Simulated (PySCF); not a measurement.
```tsv
atom	x (Å)	y (Å)	z (Å)
N	-3.1394	-1.6083	1.1037
C	-2.8119	-0.6665	0.5431
C	-2.3652	0.4947	-0.1615
Si	-0.6342	0.2023	-0.9377
C	0.5322	-0.2786	0.5107
C	1.9152	-0.4624	0.0214
F	2.1041	-1.5161	-0.7996
C	2.9483	0.3327	0.2691
F	2.8565	1.4062	1.0552
F	4.1810	0.2001	-0.2045
H	-3.0884	0.7278	-0.9430
H	-2.3395	1.3350	0.5346
H	-0.1894	1.4669	-1.5290
H	-0.6906	-0.8865	-1.9100
H	0.5298	0.4788	1.2922
H	0.1840	-1.2171	0.9462
```

Geometry: GFN2-xTB.

Level of theory: PySCF 2.14.0, PBE0/pcSseg-1, SCF density, gas phase, non-relativistic.

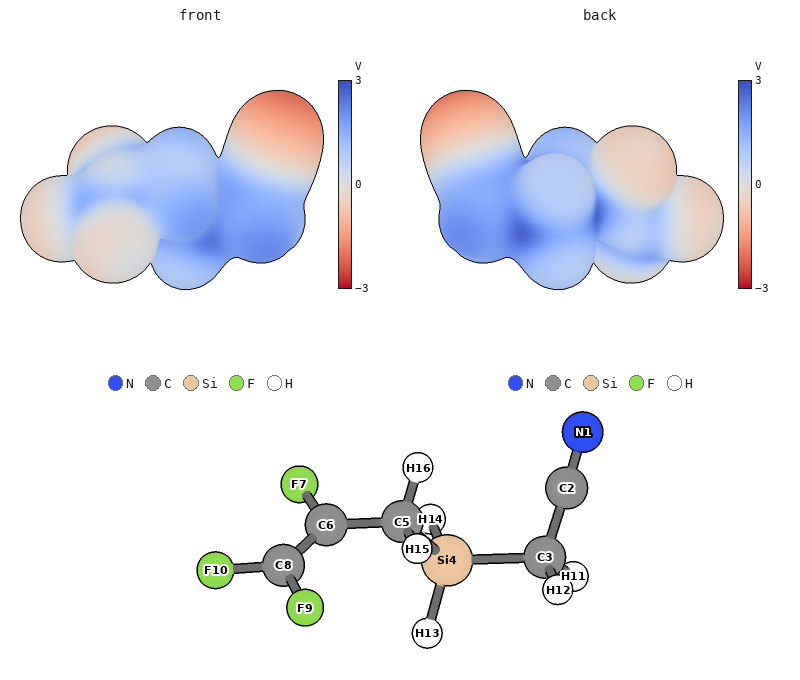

C$_{5}$H$_{6}$F$_{3}$NSi. The electrostatic potential painted on the density surface at 0.004 e/bohr³, seen from the front and from behind; red is negative and blue positive. The bare structure is drawn below in the same view.

Describe the electrostatic potential map.

Answer. The most negative region (about −2.0 V) lies over N1, the most positive (about +2.5 V) over Si4. N1 is a likely acceptor of a hydrogen bond.

What dipole moment does the calculation give?

Answer. Its dipole moment is 3.57 D.

The PBE0/pcSseg-1 NMR shielding run behind this (16 atoms in its input) took 81 s on one thread of Arm Neoverse N1, with a peak memory of 1 GiB. The host was shared, so the time is rough.
